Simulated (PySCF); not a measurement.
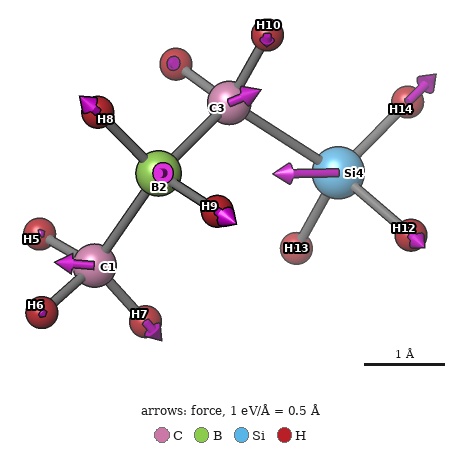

Starting geometry of C$_{2}$H$_{10}$BSi (charge −1) with the computed forces as purple arrows. Style: ball-and-stick. Shown at a tilt.

The start comes from GFN2-xTB. Its atoms were then displaced at random by about 0.01 Å.

Computed with PBE0-D3(BJ)/def2-SVP geometry optimisation, gas phase (PySCF). 

Question: What follows when this structure is relaxed?

Answer: It isn't relaxed: the largest force vector, on the Si atom, is 1.82 eV/Å. The final displacements have little in common with the starting forces (cosine between the two patterns 0.00). The largest move after the best rigid fit is that of an H atom, 0.79 Å. By element the largest moves are H 0.79 Å, C 0.21 Å, B 0.17 Å, Si 0.16 Å. Among the contacts that change: H–Si 1.452 → 1.525 Å, B–H 1.212 → 1.259 Å, C–Si 1.893 → 1.851 Å, H–Si 1.472 → 1.506 Å. Bond angles that change, for instance: B–C–Si 118.2° → 108.7°, B–C–H 108.7° → 111.8°, H–C–H 103.6° → 106.4°. Among other motions, groups turn about C–Si by about 25°, B–C by about 20°. After 18 geometry steps the energy has fallen by 3.64 kcal/mol.

Limits of the set-up: the basis has no diffuse functions, which an anion needs.

Timing: the PBE0-D3(BJ)/def2-SVP geometry optimisation behind this (14 atoms in its input) needed 90 s of wall time on one thread of Intel Xeon Platinum 8259CL, with a peak memory of 0.48 GiB. The host was shared with other jobs.
